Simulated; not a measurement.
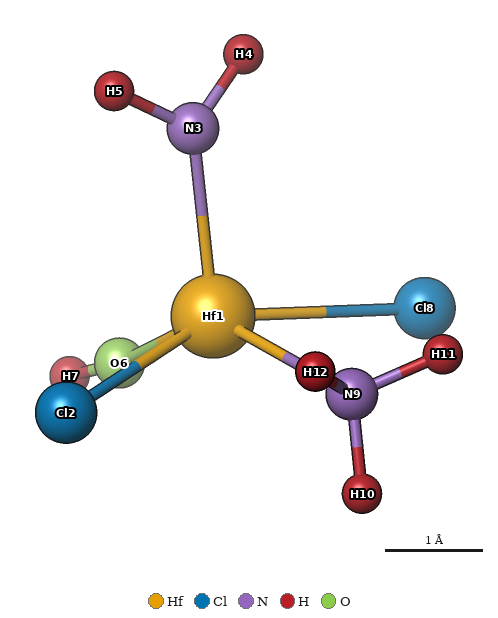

Fig. 1: The starting structure (ball-and-stick view, seen at a tilt; atoms are numbered from 1 in the order of the input). Sticks mark near contacts.

## Molecular dynamics, with input and output: HfN2H6Cl2O (part 1 of 4)

HfN2H6Cl2O, computed with RKS LDA/def2-SVP.

It belongs to a series of runs on one base structure; here: dynamics from the highest image of the converged band. Figures and captions count atoms from 1; the log counts them from 0 in places.

What the program printed:
```
Engine: dft, x86_64-unknown-linux-gnu
Functional definition: SPW92
  exchange = slater_x
  correlation = pw_c
1539 factors; their error is unknown
mean field evaluation 1: about -31329.0125 eV, gradient 1.0e2 eV
mean field evaluation 2: about -31169.5175 eV, gradient 2.5e2 eV
mean field evaluation 4: about -31348.4721 eV, gradient 2.3e1 eV
mean field evaluation 8: about -31349.5539 eV, gradient 2.3e-1 eV
mean field evaluation 16: about -31349.4500 eV, gradient 1.9e-3 eV
mean field -31349.45004627 eV, -1152.0710397800 hartree, gradient 1.8e-5 eV, S^2 0.000000; 0 other end points of the search recorded, 0 dependent functions left out
the calculation of the forces begins
reference -31349.45012809 eV, -1152.0710427867 hartree; 37, 37 occupied and 103, 103 virtual orbitals, 1539 factors
md step     0: t =     0.00 fs  T =   100.0 K  F+E_penalty+E_count = -31349.45004627 eV  E_kin = 0.129260 eV  conserved = -31349.32078627 eV  (30 SCF iters)
these checks for a lower state are left out or cut short: starts, cluster_reference, orbital_swaps, neighbouring_geometries, increment
1539 factors; their error is unknown
mean field -31349.44851501 eV, -1152.0709835073 hartree, gradient 1.8e-5 eV, S^2 0.000000; 0 other end points of the search recorded, 0 dependent functions left out
the calculation of the forces begins
reference -31349.44859684 eV, -1152.0709865145 hartree; 37, 37 occupied and 103, 103 virtual orbitals, 1539 factors
md step     1: t =     0.50 fs  T =    98.8 K  F+E_penalty+E_count = -31349.44851501 eV  E_kin = 0.127766 eV  conserved = -31349.32074884 eV  (32 SCF iters)
[... from here on the SCF iterations and repeated set-up lines of each step are left out, up to the last step ...]
md step     2: t =     1.00 fs  T =    95.6 K  F+E_penalty+E_count = -31349.44425669 eV  E_kin = 0.123605 eV  conserved = -31349.32065169 eV  (32 SCF iters)
md step     3: t =     1.50 fs  T =    91.5 K  F+E_penalty+E_count = -31349.43878194 eV  E_kin = 0.118244 eV  conserved = -31349.32053748 eV  (32 SCF iters)
md step     4: t =     2.00 fs  T =    87.7 K  F+E_penalty+E_count = -31349.43386733 eV  E_kin = 0.113412 eV  conserved = -31349.32045518 eV  (32 SCF iters)
md step     5: t =     2.50 fs  T =    85.4 K  F+E_penalty+E_count = -31349.43079395 eV  E_kin = 0.110356 eV  conserved = -31349.32043834 eV  (32 SCF iters)
md step     6: t =     3.00 fs  T =    84.6 K  F+E_penalty+E_count = -31349.42982628 eV  E_kin = 0.109336 eV  conserved = -31349.32048998 eV  (32 SCF iters)
md step     7: t =     3.50 fs  T =    84.8 K  F+E_penalty+E_count = -31349.43016542 eV  E_kin = 0.109584 eV  conserved = -31349.32058134 eV  (32 SCF iters)
md step     8: t =     4.00 fs  T =    84.9 K  F+E_penalty+E_count = -31349.43039554 eV  E_kin = 0.109730 eV  conserved = -31349.32066528 eV  (32 SCF iters)
md step     9: t =     4.50 fs  T =    84.0 K  F+E_penalty+E_count = -31349.42921462 eV  E_kin = 0.108516 eV  conserved = -31349.32069847 eV  (32 SCF iters)
md step    10: t =     5.00 fs  T =    81.6 K  F+E_penalty+E_count = -31349.42610500 eV  E_kin = 0.105443 eV  conserved = -31349.32066226 eV  (32 SCF iters)
md step    11: t =     5.50 fs  T =    78.2 K  F+E_penalty+E_count = -31349.42162149 eV  E_kin = 0.101049 eV  conserved = -31349.32057244 eV  (32 SCF iters)
md step    12: t =     6.00 fs  T =    74.8 K  F+E_penalty+E_count = -31349.41714668 eV  E_kin = 0.096674 eV  conserved = -31349.32047237 eV  (31 SCF iters)
md step    13: t =     6.50 fs  T =    72.6 K  F+E_penalty+E_count = -31349.41422417 eV  E_kin = 0.093814 eV  conserved = -31349.32041049 eV  (32 SCF iters)
md step    14: t =     7.00 fs  T =    72.3 K  F+E_penalty+E_count = -31349.41381130 eV  E_kin = 0.093396 eV  conserved = -31349.32041525 eV  (31 SCF iters)
md step    15: t =     7.50 fs  T =    73.8 K  F+E_penalty+E_count = -31349.41583959 eV  E_kin = 0.095358 eV  conserved = -31349.32048138 eV  (31 SCF iters)
md step    16: t =     8.00 fs  T =    76.4 K  F+E_penalty+E_count = -31349.41928846 eV  E_kin = 0.098712 eV  conserved = -31349.32057659 eV  (32 SCF iters)
md step    17: t =     8.50 fs  T =    78.9 K  F+E_penalty+E_count = -31349.42267887 eV  E_kin = 0.102018 eV  conserved = -31349.32066071 eV  (31 SCF iters)
md step    18: t =     9.00 fs  T =    80.5 K  F+E_penalty+E_count = -31349.42469799 eV  E_kin = 0.103994 eV  conserved = -31349.32070399 eV  (31 SCF iters)
md step    19: t =     9.50 fs  T =    80.4 K  F+E_penalty+E_count = -31349.42467065 eV  E_kin = 0.103975 eV  conserved = -31349.32069597 eV  (31 SCF iters)
md step    20: t =    10.00 fs  T =    79.0 K  F+E_penalty+E_count = -31349.42272905 eV  E_kin = 0.102083 eV  conserved = -31349.32064561 eV  (32 SCF iters)
md step    21: t =    10.50 fs  T =    76.7 K  F+E_penalty+E_count = -31349.41967060 eV  E_kin = 0.099094 eV  conserved = -31349.32057670 eV  (32 SCF iters)
md step    22: t =    11.00 fs  T =    74.3 K  F+E_penalty+E_count = -31349.41657976 eV  E_kin = 0.096060 eV  conserved = -31349.32051970 eV  (32 SCF iters)
md step    23: t =    11.50 fs  T =    72.6 K  F+E_penalty+E_count = -31349.41434882 eV  E_kin = 0.093849 eV  conserved = -31349.32050021 eV  (32 SCF iters)
md step    24: t =    12.00 fs  T =    71.8 K  F+E_penalty+E_count = -31349.41328063 eV  E_kin = 0.092754 eV  conserved = -31349.32052697 eV  (31 SCF iters)
md step    25: t =    12.50 fs  T =    71.5 K  F+E_penalty+E_count = -31349.41296057 eV  E_kin = 0.092375 eV  conserved = -31349.32058521 eV  (32 SCF iters)
md step    26: t =    13.00 fs  T =    71.1 K  F+E_penalty+E_count = -31349.41249136 eV  E_kin = 0.091849 eV  conserved = -31349.32064208 eV  (31 SCF iters)
md step    27: t =    13.50 fs  T =    69.9 K  F+E_penalty+E_count = -31349.41099729 eV  E_kin = 0.090333 eV  conserved = -31349.32066452 eV  (32 SCF iters)
md step    28: t =    14.00 fs  T =    67.7 K  F+E_penalty+E_count = -31349.40812618 eV  E_kin = 0.087487 eV  conserved = -31349.32063941 eV  (32 SCF iters)
md step    29: t =    14.50 fs  T =    64.7 K  F+E_penalty+E_count = -31349.40425205 eV  E_kin = 0.083671 eV  conserved = -31349.32058070 eV  (32 SCF iters)
md step    30: t =    15.00 fs  T =    61.7 K  F+E_penalty+E_count = -31349.40026549 eV  E_kin = 0.079746 eV  conserved = -31349.32051945 eV  (32 SCF iters)
md step    31: t =    15.50 fs  T =    59.3 K  F+E_penalty+E_count = -31349.39710681 eV  E_kin = 0.076624 eV  conserved = -31349.32048254 eV  (32 SCF iters)
md step    32: t =    16.00 fs  T =    57.9 K  F+E_penalty+E_count = -31349.39535479 eV  E_kin = 0.074877 eV  conserved = -31349.32047787 eV  (32 SCF iters)
md step    33: t =    16.50 fs  T =    57.7 K  F+E_penalty+E_count = -31349.39509620 eV  E_kin = 0.074601 eV  conserved = -31349.32049519 eV  (32 SCF iters)
md step    34: t =    17.00 fs  T =    58.4 K  F+E_penalty+E_count = -31349.39606887 eV  E_kin = 0.075550 eV  conserved = -31349.32051905 eV  (32 SCF iters)
md step    35: t =    17.50 fs  T =    59.8 K  F+E_penalty+E_count = -31349.39789679 eV  E_kin = 0.077357 eV  conserved = -31349.32053966 eV  (32 SCF iters)
md step    36: t =    18.00 fs  T =    61.7 K  F+E_penalty+E_count = -31349.40024749 eV  E_kin = 0.079692 eV  conserved = -31349.32055512 eV  (32 SCF iters)
md step    37: t =    18.50 fs  T =    63.7 K  F+E_penalty+E_count = -31349.40286662 eV  E_kin = 0.082299 eV  conserved = -31349.32056805 eV  (32 SCF iters)
md step    38: t =    19.00 fs  T =    65.7 K  F+E_penalty+E_count = -31349.40554483 eV  E_kin = 0.084965 eV  conserved = -31349.32058005 eV  (31 SCF iters)
md step    39: t =    19.50 fs  T =    67.7 K  F+E_penalty+E_count = -31349.40809201 eV  E_kin = 0.087502 eV  conserved = -31349.32059035 eV  (32 SCF iters)
md step    40: t =    20.00 fs  T =    69.4 K  F+E_penalty+E_count = -31349.41034403 eV  E_kin = 0.089747 eV  conserved = -31349.32059739 eV  (32 SCF iters)
md step    41: t =    20.50 fs  T =    70.8 K  F+E_penalty+E_count = -31349.41218162 eV  E_kin = 0.091580 eV  conserved = -31349.32060121 eV  (32 SCF iters)
md step    42: t =    21.00 fs  T =    71.9 K  F+E_penalty+E_count = -31349.41353362 eV  E_kin = 0.092931 eV  conserved = -31349.32060285 eV  (32 SCF iters)
md step    43: t =    21.50 fs  T =    72.5 K  F+E_penalty+E_count = -31349.41436750 eV  E_kin = 0.093765 eV  conserved = -31349.32060258 eV  (32 SCF iters)
md step    44: t =    22.00 fs  T =    72.8 K  F+E_penalty+E_count = -31349.41469019 eV  E_kin = 0.094091 eV  conserved = -31349.32059921 eV  (32 SCF iters)
md step    45: t =    22.50 fs  T =    72.7 K  F+E_penalty+E_count = -31349.41456181 eV  E_kin = 0.093968 eV  conserved = -31349.32059340 eV  (31 SCF iters)
md step    46: t =    23.00 fs  T =    72.3 K  F+E_penalty+E_count = -31349.41407999 eV  E_kin = 0.093490 eV  conserved = -31349.32058990 eV  (31 SCF iters)
md step    47: t =    23.50 fs  T =    71.7 K  F+E_penalty+E_count = -31349.41330191 eV  E_kin = 0.092707 eV  conserved = -31349.32059522 eV  (32 SCF iters)
md step    48: t =    24.00 fs  T =    70.8 K  F+E_penalty+E_count = -31349.41214825 eV  E_kin = 0.091539 eV  conserved = -31349.32060972 eV  (32 SCF iters)
md step    49: t =    24.50 fs  T =    69.5 K  F+E_penalty+E_count = -31349.41040476 eV  E_kin = 0.089782 eV  conserved = -31349.32062276 eV  (32 SCF iters)
md step    50: t =    25.00 fs  T =    67.5 K  F+E_penalty+E_count = -31349.40788578 eV  E_kin = 0.087267 eV  conserved = -31349.32061845 eV  (32 SCF iters)
md step    51: t =    25.50 fs  T =    65.1 K  F+E_penalty+E_count = -31349.40467334 eV  E_kin = 0.084085 eV  conserved = -31349.32058790 eV  (32 SCF iters)
md step    52: t =    26.00 fs  T =    62.4 K  F+E_penalty+E_count = -31349.40124767 eV  E_kin = 0.080710 eV  conserved = -31349.32053804 eV  (32 SCF iters)
md step    53: t =    26.50 fs  T =    60.3 K  F+E_penalty+E_count = -31349.39838157 eV  E_kin = 0.077893 eV  conserved = -31349.32048901 eV  (32 SCF iters)
md step    54: t =    27.00 fs  T =    59.1 K  F+E_penalty+E_count = -31349.39683213 eV  E_kin = 0.076369 eV  conserved = -31349.32046352 eV  (32 SCF iters)
md step    55: t =    27.50 fs  T =    59.2 K  F+E_penalty+E_count = -31349.39699129 eV  E_kin = 0.076516 eV  conserved = -31349.32047519 eV  (31 SCF iters)
md step    56: t =    28.00 fs  T =    60.5 K  F+E_penalty+E_count = -31349.39867542 eV  E_kin = 0.078154 eV  conserved = -31349.32052178 eV  (32 SCF iters)
md step    57: t =    28.50 fs  T =    62.3 K  F+E_penalty+E_count = -31349.40116007 eV  E_kin = 0.080574 eV  conserved = -31349.32058577 eV  (32 SCF iters)
md step    58: t =    29.00 fs  T =    64.1 K  F+E_penalty+E_count = -31349.40345381 eV  E_kin = 0.082813 eV  conserved = -31349.32064102 eV  (31 SCF iters)
md step    59: t =    29.50 fs  T =    65.0 K  F+E_penalty+E_count = -31349.40470626 eV  E_kin = 0.084043 eV  conserved = -31349.32066333 eV  (32 SCF iters)
md step    60: t =    30.00 fs  T =    64.9 K  F+E_penalty+E_count = -31349.40458335 eV  E_kin = 0.083942 eV  conserved = -31349.32064155 eV  (32 SCF iters)
md step    61: t =    30.50 fs  T =    64.1 K  F+E_penalty+E_count = -31349.40343560 eV  E_kin = 0.082851 eV  conserved = -31349.32058485 eV  (32 SCF iters)
md step    62: t =    31.00 fs  T =    63.1 K  F+E_penalty+E_count = -31349.40214864 eV  E_kin = 0.081627 eV  conserved = -31349.32052161 eV  (32 SCF iters)
md step    63: t =    31.50 fs  T =    62.8 K  F+E_penalty+E_count = -31349.40169952 eV  E_kin = 0.081212 eV  conserved = -31349.32048761 eV  (32 SCF iters)
md step    64: t =    32.00 fs  T =    63.5 K  F+E_penalty+E_count = -31349.40260631 eV  E_kin = 0.082100 eV  conserved = -31349.32050658 eV  (32 SCF iters)
md step    65: t =    32.50 fs  T =    65.0 K  F+E_penalty+E_count = -31349.40456471 eV  E_kin = 0.083990 eV  conserved = -31349.32057509 eV  (32 SCF iters)
md step    66: t =    33.00 fs  T =    66.4 K  F+E_penalty+E_count = -31349.40650547 eV  E_kin = 0.085844 eV  conserved = -31349.32066146 eV  (32 SCF iters)
md step    67: t =    33.50 fs  T =    66.8 K  F+E_penalty+E_count = -31349.40708264 eV  E_kin = 0.086360 eV  conserved = -31349.32072233 eV  (32 SCF iters)
md step    68: t =    34.00 fs  T =    65.5 K  F+E_penalty+E_count = -31349.40534002 eV  E_kin = 0.084613 eV  conserved = -31349.32072660 eV  (32 SCF iters)
md step    69: t =    34.50 fs  T =    62.3 K  F+E_penalty+E_count = -31349.40119585 eV  E_kin = 0.080525 eV  conserved = -31349.32067064 eV  (32 SCF iters)
md step    70: t =    35.00 fs  T =    58.0 K  F+E_penalty+E_count = -31349.39550734 eV  E_kin = 0.074930 eV  conserved = -31349.32057781 eV  (32 SCF iters)
md step    71: t =    35.50 fs  T =    53.6 K  F+E_penalty+E_count = -31349.38971473 eV  E_kin = 0.069229 eV  conserved = -31349.32048558 eV  (32 SCF iters)
md step    72: t =    36.00 fs  T =    50.2 K  F+E_penalty+E_count = -31349.38525830 eV  E_kin = 0.064829 eV  conserved = -31349.32042900 eV  (31 SCF iters)
md step    73: t =    36.50 fs  T =    48.4 K  F+E_penalty+E_count = -31349.38302627 eV  E_kin = 0.062599 eV  conserved = -31349.32042773 eV  (32 SCF iters)
md step    74: t =    37.00 fs  T =    48.4 K  F+E_penalty+E_count = -31349.38304332 eV  E_kin = 0.062564 eV  conserved = -31349.32047949 eV  (32 SCF iters)
md step    75: t =    37.50 fs  T =    49.5 K  F+E_penalty+E_count = -31349.38450624 eV  E_kin = 0.063945 eV  conserved = -31349.32056082 eV  (31 SCF iters)
md step    76: t =    38.00 fs  T =    50.7 K  F+E_penalty+E_count = -31349.38615440 eV  E_kin = 0.065520 eV  conserved = -31349.32063472 eV  (32 SCF iters)
md step    77: t =    38.50 fs  T =    51.2 K  F+E_penalty+E_count = -31349.38684806 eV  E_kin = 0.066182 eV  conserved = -31349.32066562 eV  (32 SCF iters)
md step    78: t =    39.00 fs  T =    50.7 K  F+E_penalty+E_count = -31349.38612468 eV  E_kin = 0.065490 eV  conserved = -31349.32063508 eV  (30 SCF iters)
md step    79: t =    39.50 fs  T =    49.4 K  F+E_penalty+E_count = -31349.38447205 eV  E_kin = 0.063917 eV  conserved = -31349.32055535 eV  (32 SCF iters)
md step    80: t =    40.00 fs  T =    48.5 K  F+E_penalty+E_count = -31349.38312820 eV  E_kin = 0.062661 eV  conserved = -31349.32046747 eV  (32 SCF iters)
md step    81: t =    40.50 fs  T =    48.8 K  F+E_penalty+E_count = -31349.38344472 eV  E_kin = 0.063023 eV  conserved = -31349.32042148 eV  (32 SCF iters)
md step    82: t =    41.00 fs  T =    50.8 K  F+E_penalty+E_count = -31349.38612304 eV  E_kin = 0.065676 eV  conserved = -31349.32044704 eV  (32 SCF iters)
md step    83: t =    41.50 fs  T =    54.3 K  F+E_penalty+E_count = -31349.39076476 eV  E_kin = 0.070230 eV  conserved = -31349.32053484 eV  (32 SCF iters)
md step    84: t =    42.00 fs  T =    58.3 K  F+E_penalty+E_count = -31349.39601488 eV  E_kin = 0.075373 eV  conserved = -31349.32064201 eV  (32 SCF iters)
md step    85: t =    42.50 fs  T =    61.5 K  F+E_penalty+E_count = -31349.40021175 eV  E_kin = 0.079493 eV  conserved = -31349.32071872 eV  (32 SCF iters)
md step    86: t =    43.00 fs  T =    63.0 K  F+E_penalty+E_count = -31349.40215501 eV  E_kin = 0.081421 eV  conserved = -31349.32073425 eV  (32 SCF iters)
md step    87: t =    43.50 fs  T =    62.6 K  F+E_penalty+E_count = -31349.40158735 eV  E_kin = 0.080898 eV  conserved = -31349.32068895 eV  (32 SCF iters)
md step    88: t =    44.00 fs  T =    60.8 K  F+E_penalty+E_count = -31349.39920078 eV  E_kin = 0.078592 eV  conserved = -31349.32060862 eV  (32 SCF iters)
md step    89: t =    44.50 fs  T =    58.6 K  F+E_penalty+E_count = -31349.39624252 eV  E_kin = 0.075713 eV  conserved = -31349.32052966 eV  (32 SCF iters)
md step    90: t =    45.00 fs  T =    56.8 K  F+E_penalty+E_count = -31349.39394702 eV  E_kin = 0.073463 eV  conserved = -31349.32048359 eV  (32 SCF iters)
md step    91: t =    45.50 fs  T =    56.1 K  F+E_penalty+E_count = -31349.39303876 eV  E_kin = 0.072553 eV  conserved = -31349.32048615 eV  (32 SCF iters)
md step    92: t =    46.00 fs  T =    56.4 K  F+E_penalty+E_count = -31349.39348315 eV  E_kin = 0.072951 eV  conserved = -31349.32053253 eV  (32 SCF iters)
md step    93: t =    46.50 fs  T =    57.2 K  F+E_penalty+E_count = -31349.39456337 eV  E_kin = 0.073964 eV  conserved = -31349.32059933 eV  (32 SCF iters)
md step    94: t =    47.00 fs  T =    57.7 K  F+E_penalty+E_count = -31349.39525016 eV  E_kin = 0.074597 eV  conserved = -31349.32065325 eV  (32 SCF iters)
md step    95: t =    47.50 fs  T =    57.3 K  F+E_penalty+E_count = -31349.39472136 eV  E_kin = 0.074056 eV  conserved = -31349.32066563 eV  (32 SCF iters)
md step    96: t =    48.00 fs  T =    55.8 K  F+E_penalty+E_count = -31349.39280324 eV  E_kin = 0.072176 eV  conserved = -31349.32062717 eV  (32 SCF iters)
md step    97: t =    48.50 fs  T =    53.8 K  F+E_penalty+E_count = -31349.39010688 eV  E_kin = 0.069552 eV  conserved = -31349.32055491 eV  (30 SCF iters)
md step    98: t =    49.00 fs  T =    52.0 K  F+E_penalty+E_count = -31349.38775959 eV  E_kin = 0.067275 eV  conserved = -31349.32048462 eV  (32 SCF iters)
md step    99: t =    49.50 fs  T =    51.4 K  F+E_penalty+E_count = -31349.38685342 eV  E_kin = 0.066402 eV  conserved = -31349.32045099 eV  (32 SCF iters)
md step   100: t =    50.00 fs  T =    52.2 K  F+E_penalty+E_count = -31349.38791174 eV  E_kin = 0.067443 eV  conserved = -31349.32046837 eV  (32 SCF iters)
md step   101: t =    50.50 fs  T =    54.3 K  F+E_penalty+E_count = -31349.39066673 eV  E_kin = 0.070142 eV  conserved = -31349.32052453 eV  (32 SCF iters)
md step   102: t =    51.00 fs  T =    57.0 K  F+E_penalty+E_count = -31349.39424278 eV  E_kin = 0.073652 eV  conserved = -31349.32059047 eV  (31 SCF iters)
md step   103: t =    51.50 fs  T =    59.5 K  F+E_penalty+E_count = -31349.39760203 eV  E_kin = 0.076965 eV  conserved = -31349.32063723 eV  (32 SCF iters)
md step   104: t =    52.00 fs  T =    61.4 K  F+E_penalty+E_count = -31349.39999492 eV  E_kin = 0.079345 eV  conserved = -31349.32064949 eV  (31 SCF iters)
md step   105: t =    52.50 fs  T =    62.3 K  F+E_penalty+E_count = -31349.40120429 eV  E_kin = 0.080574 eV  conserved = -31349.32063006 eV  (31 SCF iters)
md step   106: t =    53.00 fs  T =    62.6 K  F+E_penalty+E_count = -31349.40151003 eV  E_kin = 0.080915 eV  conserved = -31349.32059518 eV  (32 SCF iters)
md step   107: t =    53.50 fs  T =    62.6 K  F+E_penalty+E_count = -31349.40143837 eV  E_kin = 0.080873 eV  conserved = -31349.32056585 eV  (31 SCF iters)
md step   108: t =    54.00 fs  T =    62.6 K  F+E_penalty+E_count = -31349.40143778 eV  E_kin = 0.080880 eV  conserved = -31349.32055763 eV  (32 SCF iters)
md step   109: t =    54.50 fs  T =    62.7 K  F+E_penalty+E_count = -31349.40163667 eV  E_kin = 0.081063 eV  conserved = -31349.32057417 eV  (31 SCF iters)
md step   110: t =    55.00 fs  T =    62.8 K  F+E_penalty+E_count = -31349.40178732 eV  E_kin = 0.081182 eV  conserved = -31349.32060572 eV  (32 SCF iters)
md step   111: t =    55.50 fs  T =    62.5 K  F+E_penalty+E_count = -31349.40141691 eV  E_kin = 0.080783 eV  conserved = -31349.32063400 eV  (32 SCF iters)
md step   112: t =    56.00 fs  T =    61.5 K  F+E_penalty+E_count = -31349.40010862 eV  E_kin = 0.079467 eV  conserved = -31349.32064178 eV  (32 SCF iters)
md step   113: t =    56.50 fs  T =    59.7 K  F+E_penalty+E_count = -31349.39776285 eV  E_kin = 0.077140 eV  conserved = -31349.32062321 eV  (32 SCF iters)
```

The LDA/def2-SVP dynamics run behind this (12 atoms in its input) took 2.3 min on 4 threads of Intel Xeon 6975P-C (Granite Rapids), with a peak memory of 0.22 GiB. Launch command: `dft run input.yaml --threads 4 --pin off --max-ram 5120MiB --backend cpu --events-out ev --progress --plain --runs-dir out`. The host was shared with other jobs. The program was a development build.
